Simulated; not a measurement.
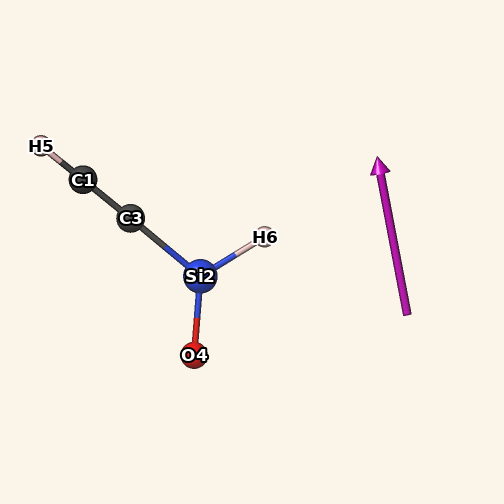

The arrow beside the molecule shows the direction of the dipole moment, from the negative to the positive end (its length means nothing). The computed structure is the end point of a PBE-D4/def2-SVP optimisation. No frequency run is at hand to confirm it as a minimum. Properties computed with RKS PBE-D4/def2-SVP.

Question: Estimate the dipole moment.

Answer: 3.94 D; it points from the side of O4 to the side of H5 (the outermost atoms at the two ends).

Time and hardware: the run behind this (6 atoms in its input) took 21 s on 2 threads of Arm Neoverse V1. The host was shared, so the time is rough. The program was a development build.
